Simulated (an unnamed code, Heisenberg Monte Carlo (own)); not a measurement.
**From J_ij to an ordering temperature, by hand: 1 ML Co on Os(0001), fcc site, 2 substrate layers**

The couplings of 1 ML Co on Os(0001), fcc site, 2 substrate layers come from one DFT run. What ordering temperature do they give in mean field, and can the program's values be reproduced by hand?

Program: the unnamed code. Level of theory: PBEsol; plane-wave spin-polarised DFT, collinear, PAW, exchange couplings from one run's states; PAW set soft_1. Results are calculated unless marked as measured.

In doubt: couplings from runs with rigid moments are approximate, which bears on exchange couplings and what follows from them.

## (1) Starting point

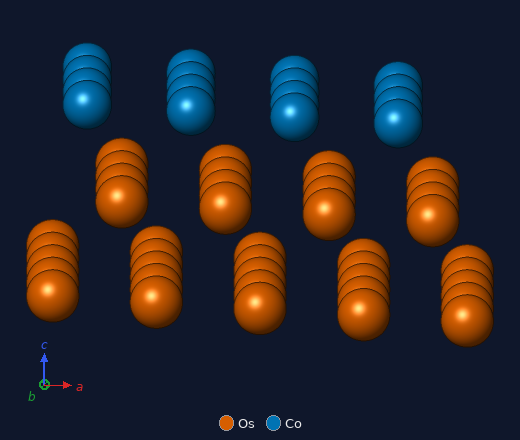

The starting structure, seen nearly edge on (osmium orange, cobalt blue). 4×4×1 cells are drawn. Some periodic images of atoms are drawn too.

The cell holds 3 atoms: 2 Os and 1 Co. Its edges and angles: a = 2.734 Å, b = 2.734 Å, c = 18.247 Å, α = 90.0°, β = 90.0°, γ = 120.0°. pseudomorphic film on a typed substrate lattice, hard-sphere layer spacings, unrelaxed, 14 A of vacuum. Vacuum lies along c.

## (2) Given

Input file input.yaml:

```yaml
crystal:
  lattice:
    - [2.7341, 0.0, 0.0]
    - [-1.36705, 2.3678, 0.0]
    - [0.0, 0.0, 18.247237]
  atoms:
    - { symbol: Os, position: [0.0, 0.0, 0.38362] }
    - { symbol: Os, position: [0.666667, 0.333333, 0.501986] }
    - { symbol: Co, position: [0.333333, 0.666667, 0.61638], spin: 1.7 }
magnetization:
  spin_polarized: true
kpoints:
  mp_grid: { grid: [18, 18, 1] }
  band_path:
    path:
      - [0.0, 0.0, 0.0]
      - [0.5000000045, -6.0e-09, 0.0]
      - [0.3333333363, 0.3333333244, 0.0]
      - [0.0, 0.0, 0.0]
    npoints: 11
hamiltonian:
  xc: pbesol
  pseudopotentials: { kind: paw, paw: { folder: soft_1 }, xc_functional: pbe }
scf:
  occupations: { method: fermi_dirac, width: 0.15 }
  lower_state_search: "off"
output:
  write_bands: true
  eigenstates:
    nscf_kmesh: { grid: [28, 28, 1] }
    top_band: c50
    exchange_couplings: { magnetic: [{ species: Co }] }
checkpoint:
  read: ground.run
```

The run is started by

```sh
$ dft run input.yaml --threads 4 --pin off --max-ram 8192MiB --backend cpu --events-out ev --progress --plain --runs-dir out
```

Numbers of over 12 decimals in the logs are rounded to 6 here.

The program printed:

```text
[...]
k-point 0 ↑: bands = [... 21 lower, 2.4030, 2.4030, 3.2778, 3.2778, 3.5727, 4.6181, 4.6181, 5.0220, ... 3 higher]
  k-point 1 ↑: bands = [... 21 lower, 2.3879, 2.4585, 3.0713, 3.2748, 3.6427, 4.5464, 4.5856, 4.8794, ... 3 higher]
  k-point 2 ↑: bands = [... 21 lower, 2.3883, 2.6428, 2.7883, 3.2845, 3.4937, 4.2696, 4.5168, 5.1808, ... 3 higher]
  k-point 36 ↓: bands = [... 21 lower, 3.7672, 4.2217, 4.5422, 5.2740, 5.5708, 6.0498, 9.5925, 10.0946, ... 3 higher]
[key lines of the parts left out:]
SCF converged after 3 iterations
Magnetization: 1.4431 μB (25.2215 up, 23.7785 down)
Free energy (F): -27594.770269 eV
Fermi energy:    4.533620 eV
```

The job ended after 7.6 min (4 threads of Arm Neoverse V1, shared host; peak memory 2.4 GiB; 30 min of CPU time).

This run about the ferromagnetic state, at constrained moments, gave the couplings below. The convention is E = −Σ J_ij e_i·e_j over ordered pairs of unit vectors, so every pair counts twice and J > 0 favours parallel moments. The Co atoms that carry the moments see the same couplings, so one of them stands for all; s is +1 for neighbours whose moment is parallel in this state and −1 for opposed ones.

```
distance (Å)  neighbours z   s  J (meV)
        2.73             6  +1       10
        4.74             6  +1     1.55
        5.47             6  +1   -0.789
```

Shells beyond 5.47 Å are left out: from this cut on the running sum stays, over the next shells, within 2.5 % of the sum out to 7.2 Å, so closeness to the program's value is partly built in; the exercise shows the formula.

## (3) The molecular field

In mean field each spin sees h = 2 J₀ m along its own direction, with J₀ = Σ z s J (the 2 comes from counting each pair twice). For classical unit spins m = coth x − 1/x with x = h/k_BT, which is x/3 for small x, so order sets in at k_BT = 2 J₀/3.

| distance (Å) | z × s × J | term (meV) | running J₀ (meV) | 2 J₀/3k_B (K) |
| --- | --- | --- | --- | --- |
| 2.73 | 6 × (+1) × (10) | 60 | 60 | 464 |
| 4.74 | 6 × (+1) × (1.55) | 9.3 | 69.3 | 536 |
| 5.47 | 6 × (+1) × (-0.789) | -4.73 | 64.6 | 500 |

With k_B = 0.08617 meV/K: T = 2 × 64.57 / (3 × 0.08617) = 500 K. The program, summing all shells, gives 490 K.

## (4) A magnon energy

A small precession e_i ∝ exp(iq·R_i) about the ferromagnet obeys ħω(q) = (2g/μ)[J(0) − J(q)], without damping, with g = 2, μ = 1.447 the moment in Bohr magnetons that a rotation carries, and J(q) = Σ J cos(q·R). At the point M, q = (0.500, 0.000, 0.000) in fractions of the reciprocal vectors:

| distance (Å) | z | Σ cos(q·R) | (z − Σ cos) × J (meV) |
| --- | --- | --- | --- |
| 2.73 | 6 | -2.00 | 80 |
| 4.74 | 6 | -2.00 | 12.4 |
| 5.47 | 6 | 6.00 | 0 |

The sum is 92.4 meV, so ħω = 4 × 92.4 / 1.447 = 255 meV. The program's branch has 248 meV there.

## (5) Energies of other orders

The energy of a collinear order is −Σ z s J a spin, with the signs s of that order. Summed by program over every pair out to 7.2 Å, against the free energies of self-consistent runs at a smearing of 0.15 eV (meV a magnetic atom, above «ferro +»; q in fractions of the reciprocal vectors of the smallest cell):

| typed order | from the couplings | self-consistent | largest moment (μB) |
| --- | --- | --- | --- |
| antiferro q=(0,1/2,0) +− | 93.1 | 77.0 | 1.42 |

## (6) Results

- J₀ from the table: 64.6 meV
- mean-field temperature by hand: 500 K
- mean-field temperature of the program: 490 K
- magnon at M, by hand and by the program: 255 and 248 meV

The table gives J₀ = 64.6 meV and a mean-field temperature of 500 K, 2.0 % from the program's value. Summed by distance, the neighbours at 2.73 Å support the order most, with 60 meV. The negative terms, 1 of 3, work against the order and lower J₀ by 4.73 meV together. The couplings miss the energies of the other orders by up to 21 %; leaving out the last 1 Å of pairs moves the sums by up to 0.614 meV.

**Limits.** Isotropic couplings in fewer than three dimensions give no order above 0 K, so the mean-field number is a scale of the couplings and no transition. Couplings at another state differ pair by pair by 27 % of their summed size (both at rigid moments); this tests the other formula, not the couplings tabled. In sibling runs with other settings (the kind of rotation and the functional; 2 of 5 at rigid moments) the mean-field temperature, where this order stays the lowest by its couplings, runs from 431 to 819 K. This exercise is set only for crystals whose listed pairs give the program's mean-field value within 4 %, so that agreement is no test of the method. Temperatures are for classical spins of fixed length. The program's own search for lower states was off in the run that this rests on.

[Logs and program files are shortened in this print: banners, set-up blocks, solver, clock and traceback lines can be left out without a mark of their own.]

[Logs are printed without paths, hosts, clocks, repeated set-up lines and the standing remarks that a program may print on its own settings, such as how far it seeks lower states.]

[Hosts, paths, dates, database ids (printed as entryN), source tags and the programs' standing remarks are cut or masked in the printed files.]

[Where a cell is said to come from a database of computed structures, the database is the Materials Project.]
